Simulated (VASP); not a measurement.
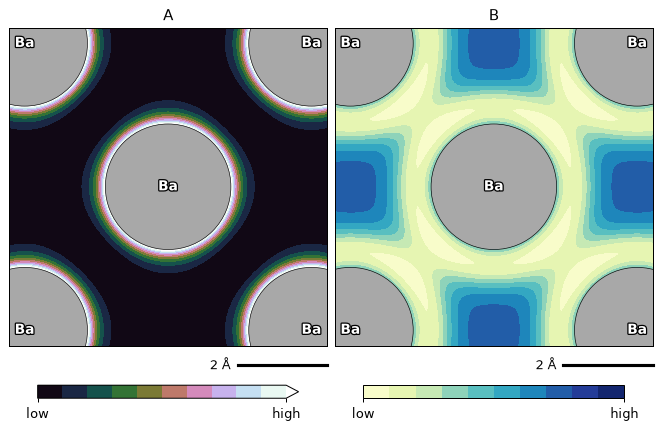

Ba: 2 fields on the (100) plane of the conventional cell, with unlabelled colour scales. Grey discs cover the atomic cores.

Space group Fm-3m; a generated structure, not necessarily the stable one.

All numbers below come from VASP Kohn-Sham DFT of a periodic cell, r2SCAN, VASP PAW PBE potentials, recommended (VASP 6.6.1).

**Match the panels to the quantities (electron localisation function and valence pseudo-density).**

Panel A: valence pseudo-density. Panel B: electron localisation function. From the grid: Ba–Ba (4.52 Å): ρ at the midpoint is about 0.04 e/Å³; the ELF is about 0.15 at the midpoint (no shared electron pair shows on this line).

Timing: the r2SCAN single point behind this needed 3.7 min of wall time on one MPI rank of Intel Xeon 6975P-C (Granite Rapids). Launch command: `mpirun -np 1 vasp_std > vasp.out`. The host was shared, so the time is rough.
